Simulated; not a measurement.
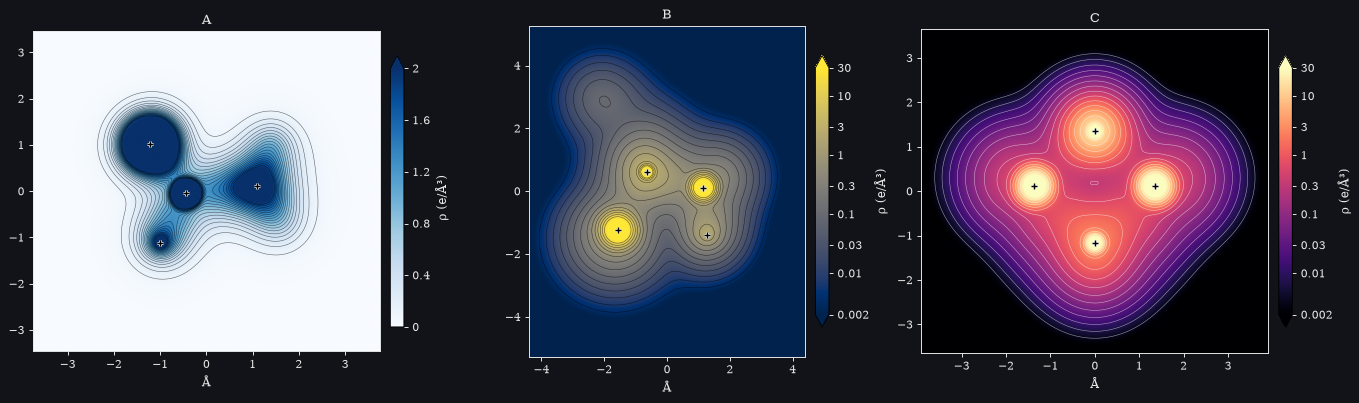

The electron density of 3 systems, each on a plane through atoms (crosses mark nuclei in the plane).

Computed with isolated molecule in a Gaussian basis; Kohn-Sham density functional theory, functional PBE0.

System 1: CH$_{6}$AlGaSi, the plane of atoms Ga3, C1 and Si4. Geometry: PBE0-D3(BJ)/def2-SVP.

```xyz
10

C    -1.6445   -0.6534   -0.7283
Al   -2.9002    0.4879    0.1852
Ga    0.3906   -0.3638   -0.4978
Si   -1.7952   -2.4761   -0.3453
H    -3.5323    1.7411   -0.5697
H    -3.2448    0.2215    1.7177
H    -1.7327   -0.4586   -1.8175
H    -2.3740   -3.2639   -1.4769
H    -0.4243   -3.0651   -0.0766
H    -2.5910   -2.7353    0.8946
```

System 2: CH$_{5}$BFSi (SMILES FBC[SiH2]) (doublet), the plane of atoms C1, B2 and F3. Geometry: PBE0-D3(BJ)/def2-SVP.

```xyz
9

C    -1.2116    0.9452    1.8095
B    -0.5145    1.6585    0.6214
F    -1.2462    2.1961   -0.3494
Si   -1.2456   -0.8841    1.3112
H     0.6894    1.7167    0.4922
H    -0.6295    1.0098    2.7413
H    -2.2473    1.2817    1.9713
H    -1.9888   -1.0989    0.0305
H     0.1327   -1.4566    1.2065
```

System 3: CH$_{6}$FSi$_{2}$ (SMILES C1[SiH2][F+][SiH2]1) (charge +1), the plane of atoms Si3, C1 and Si4. Geometry: B3LYP-D3(BJ)/def2-SVP.

```xyz
10

C    -0.6339   -0.9756   -0.2183
F     1.6550   -0.2869    0.6006
Si    0.1494   -0.8599    1.4838
Si    0.9250   -0.3863   -1.0823
H    -1.4943   -0.3009   -0.3538
H    -0.9316   -1.9992   -0.4972
H    -0.1981    0.2851    2.3425
H     0.5919   -2.1012    2.1413
H     0.9816    1.0054   -1.5608
H     1.7719   -1.3807   -1.7628
```

### Which map belongs to which system?

Panel A is system 2, CH$_{5}$BFSi: the plane holds C, B, F and H. B–F (1.33 Å): ρ is about 2.2 e/Å³ halfway. Panel B is system 1, CH$_{6}$AlGaSi: the plane holds C, Ga, Si and H. C–Si (1.87 Å): the density is about 0.9 e/Å³ at the midpoint. Panel C is system 3, CH$_{6}$FSi$_{2}$: the plane holds C, F and Si. Si–F (1.84 Å): ρ is about 0.64 e/Å³ halfway.

Cost: 3 timed runs behind this (inputs of 9 to 10 atoms) took 6.9 to 13 s of wall time each, on 2 threads of Arm Neoverse V1 or Arm Neoverse V2. Launch command: `dft run input.yaml --threads 2 --pin off --max-ram 4350MiB --events-out events.jsonl --progress --plain --runs-dir runs`. The hosts were shared with other jobs. The program was a development build.
